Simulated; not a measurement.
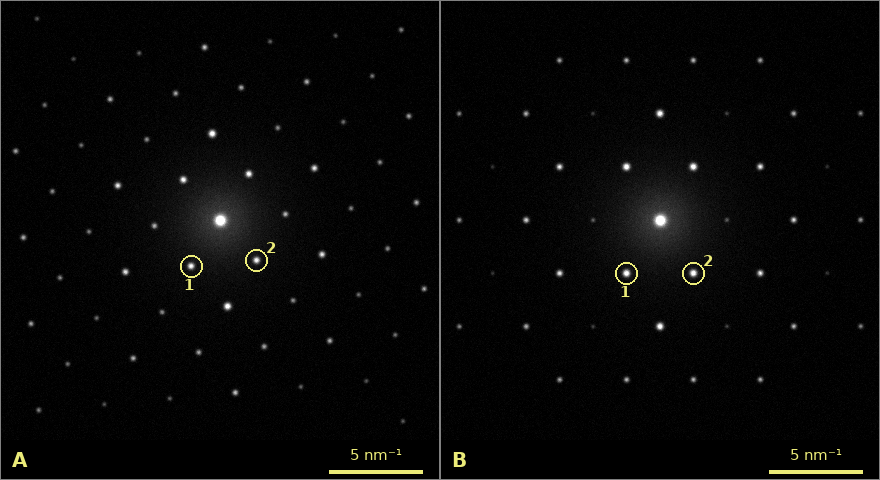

Kinematic electron diffraction patterns (300 kV, B = 0.5 Å², same scale) along [101] of the run's own cell, for the start and the end of one relaxation of NaHPb2 with DFT, PAW plane waves, r2scan. k mesh 7×7×7. The start is a generated model structure, and the relaxation ends in the nearest stationary point of its symmetry, not necessarily the ground state. Spot 1 is 0 -1 0 and spot 2 is 1 -1 -1 in both.

Start structure:

```
CELL_PARAMETERS angstrom
0.00000 -2.27612 3.62620
1.45483 -1.75049 -3.62620
6.29974 0.00000 0.00000
ATOMIC_POSITIONS crystal
Na 0.00000 0.00000 0.00000
Pb 0.58330 0.16660 0.25010
Pb 0.41670 0.83340 0.74990
H 0.50000 0.00000 0.50000
```

Q: Which pattern belongs to the start structure, and which to the relaxed one?

A: A is the start: its cell gives d(1) = 3.410 Å, d(2) = 3.410 Å and an angle of 74.4°. B is the relaxed structure, with d(1) = 2.952 Å (-13.5 %), d(2) = 2.952 Å (-13.5 %) and 64.3°.

Q: Name reflections whose intensity changes strongly on relaxation.

A: 1 0 -1 goes from 16 to 1.3 % of the strongest spot; 2 0 -2 goes from 5.1 to 29 % of the strongest spot; 1 2 -1 goes from 3.4 to 16 % of the strongest spot.

Q: What did the relaxation do to the structure and the energy?

A: The volume changed by +7.1 % to 24.62 Å³ an atom; with the mean shift removed, the atoms moved by up to 0.33 Å relative to the cell; the space group stayed R-3m (No. 166); the free energy fell by 1400 meV an atom. Relaxed cell: a = 3.486 Å, b = 3.486 Å, c = 9.571 Å, α = 79.51°, β = 90.00°, γ = 120.00°.

Cost: the run behind this (4 atoms in its input) took 3.5 min on 2 threads of Arm Neoverse V2. Command: `dft run input.yaml --threads 2 --pin off --max-ram 3584MiB --backend cpu --events-out ev --progress --plain --runs-dir out`. The host was shared, and the program was a development build.
